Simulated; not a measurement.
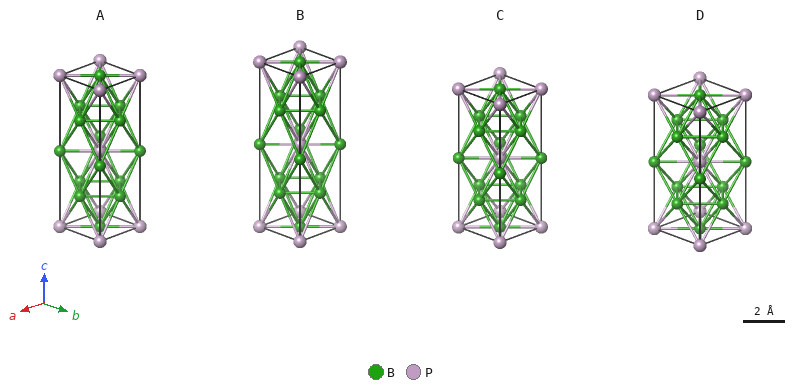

4 geometries from one relaxation of solid B$_{3}$P (built on the TiAl3 (D0_22)_139 type) (coarse preliminary run), in shuffled order. The picture is a ball-and-stick view of the conventional cell (2 times the calculation's cell), seen from a free direction. Lengths and directions refer to the drawn axes.

Case: TiAl3 (D0_22) type (I4/mmm, No. 139).

The calculation used DFT PBE, scalar-relativistic, plane waves, PAW. Settings: plane-wave cutoff 420 eV; k-point mesh 8 × 8 × 8; occupations gaussian; smearing width 0.1 eV; no spin polarisation; cell and atoms relaxed; force threshold 0.04 eV/Å; at most 70 steps.

Put them in the order of the run, from the start to the converged end.

D, C, A, B. They are steps 0, 2, 4, 12, at +337 meV per atom, +114 meV per atom, +40.6 meV per atom relative to the last. No atom moves by more than 0.005 Å relative to the cell. Cell: a = b 3.206 → 2.830 Å (−11.7 %), c 7.162 → 8.827 Å (+23.2 %). Volume −4.0 %. Some distances before and after: P–P 3.206 → 2.830 Å, B–P 2.267 → 2.001 Å, B–B 2.267 → 2.001 Å, B–P 2.403 → 2.621 Å. The space group stays I4/mmm (No. 139). Over 9 accepted moves (12 points after the start) the energy falls by 337 meV per atom. All forces vanish by symmetry, so only the cell relaxes. The pressure goes from −18.74 to 0.00 GPa. The line search rejected the trial step at point 10 of the run, counted from 0. At 2 points the geometry stayed and the basis and grid were re-selected for the new cell (energy shift of 5.6 meV per atom at most each time).

Timing: the PBE cell relaxation behind this (4 atoms in its input) took 13 s on one thread of Intel Xeon 6975P-C (Granite Rapids), with a peak memory of 0.41 GiB. Command: `dft run input.yaml --threads 1 --pin off --max-ram 2560MiB --backend cpu --events-out ev --progress --plain --runs-dir out`. The host was shared, and the program was a development build.
